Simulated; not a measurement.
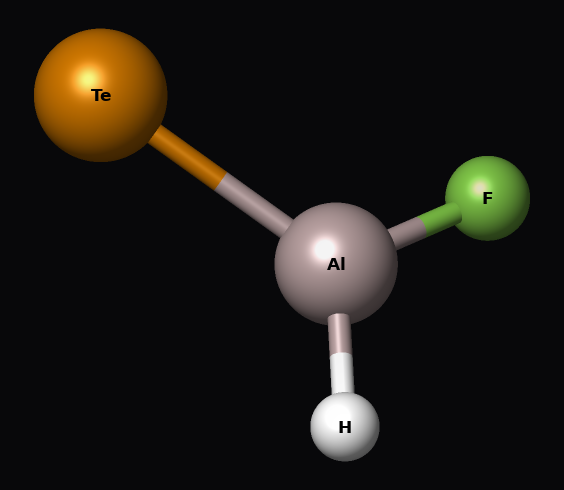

Ball-and-stick drawing of a structure. Every bond is drawn as one stick, whatever its order.

Charge 0, doublet. Computed geometry: PBE0-D4/def2-TZVP optimisation. No frequency run is at hand to confirm it as a minimum.

Which formula does it have?

AlFHTe, 4 atoms: 1 aluminium, 1 fluorine, 1 hydrogen and 1 tellurium.

Give the symmetry (Schoenflies symbol).

Cs.

How many atoms are distinct by symmetry?

4: 1 F, 1 Al, 1 Te, 1 H.

What is its SMILES?

[F][AlH][Te]

More results for the same structure follow; atom numbers are the same in all pictures, views and colours differ.

Geometry

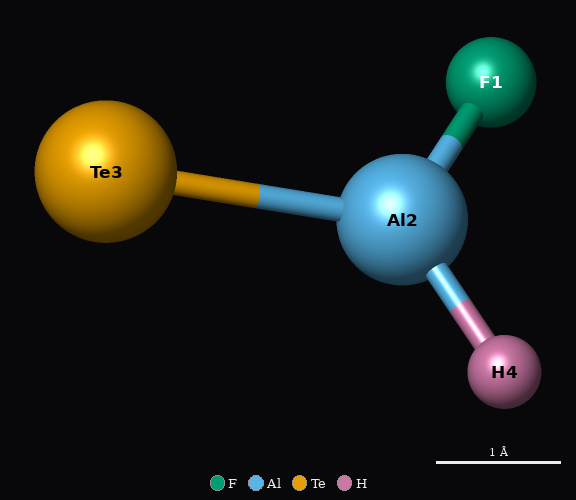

Atoms carry their numbers in the input. No frequency run is at hand to confirm it as a minimum.

How are the neighbours of atom 2 arranged?

Al2 has 3 neighbours (F1 at 1.65, Te3 at 2.51, H4 at 1.57 Å); the arrangement is trigonal planar.

Electronic properties

No frequency run is at hand to confirm it as a minimum. Method: UHF-CCSD(T), frozen core/def2-TZVPP, core potentials on Te.

What does the calculation give?

- ⟨S²⟩ of the determinant: 0.762
- T1 diagnostic: 0.011

Charges

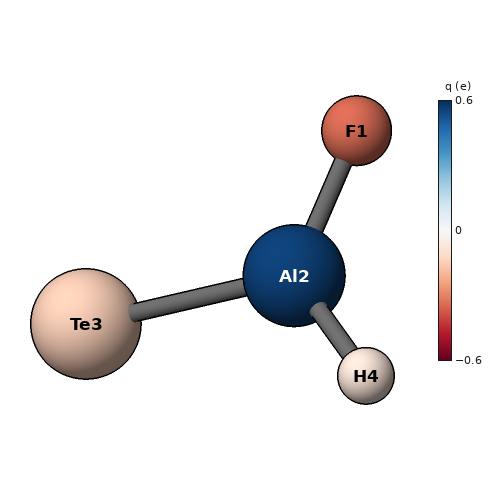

Atoms are coloured by their Mulliken charges. No frequency run is at hand to confirm it as a minimum. Level of theory: UKS PBE0-D4/def2-TZVP, core potentials on Te.

Give the Mulliken charges atom by atom.

| atom | value (e) |
| --- | --- |
| F1 | −0.34 |
| Al2 | 0.55 |
| Te3 | −0.14 |
| H4 | −0.07 |

Dipole moment

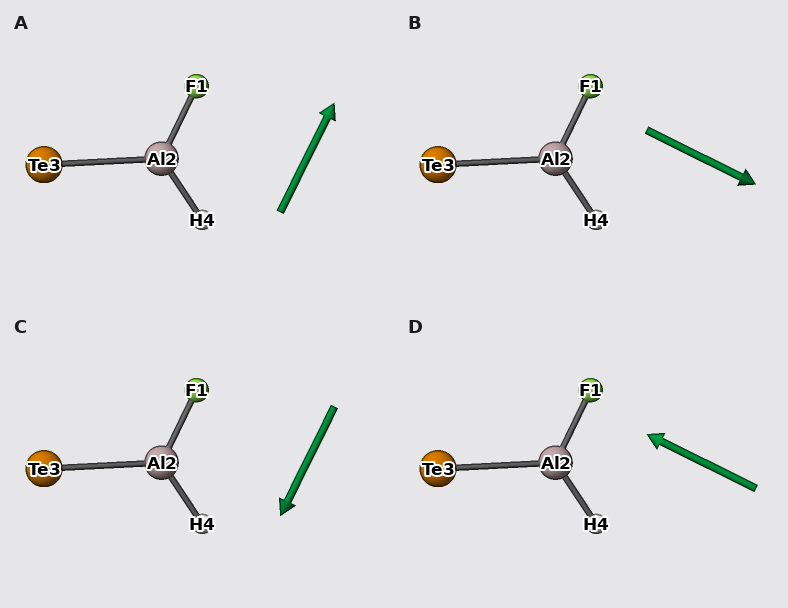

The same molecule four times, each with an arrow. No frequency run is at hand to confirm it as a minimum. Level of theory: UKS PBE0-D4/def2-TZVP, core potentials on Te.

Which arrow points along the dipole moment, from the negative to the positive end?

C. The dipole moment is 1.24 D; it points from the side of F1 to the side of Te3 (the outermost atoms at the two ends).

Mulliken values depend strongly on the basis set and can even reverse the polarity of a bond.

Wall time of the runs with 4 atoms in the input: PBE0-D4/def2-TZVP relaxation, 60 s; CCSD(T)/def2-TZVPP, 79 s. They ran on 2 threads of Intel Xeon Platinum 8259CL. Launch command: `dft run in.yaml --threads 2 --pin off --events-out ev --progress --plain --max-ram 4352MiB`. Each time covers all that its run computed. The hosts were shared, and the program was a development build.
